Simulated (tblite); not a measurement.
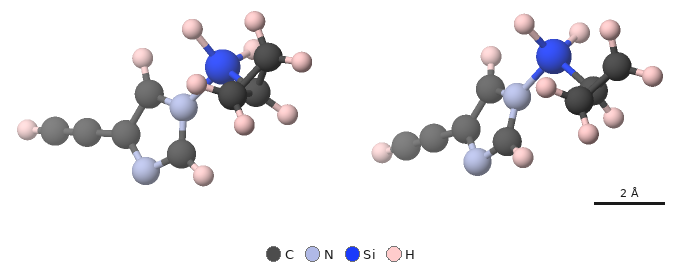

Two geometries of C8H10N2Si, drawn at one scale. One is the start of a relaxation, the other its converged end. Style: ball-and-stick. Shown from a free direction.

Level of theory: GFN2-xTB geometry optimisation, gas phase in tblite. 

### Which of the two is the end point?

The right one is the relaxed one. The largest move after the best rigid fit is that of an H atom, 0.99 Å. By element the largest moves are H 0.99 Å, C 0.64 Å, N 0.49 Å, Si 0.41 Å. Some distances before and after: C–N 1.366 → 1.292 Å, C–H 1.134 → 1.085 Å, N–Si 1.792 → 1.754 Å, C–Si 1.839 → 1.876 Å. Bond angles that change, for instance: C–C–N 130.6° → 122.6°, C–C–C 121.6° → 128.4°, N–Si–C 113.1° → 106.6°. Groups turn about N–Si by about 30°. After 148 geometry steps the energy has fallen by 57.0 kJ/mol. The run took 2.5 s on 1 thread of Arm Neoverse N1, with other jobs on the host.
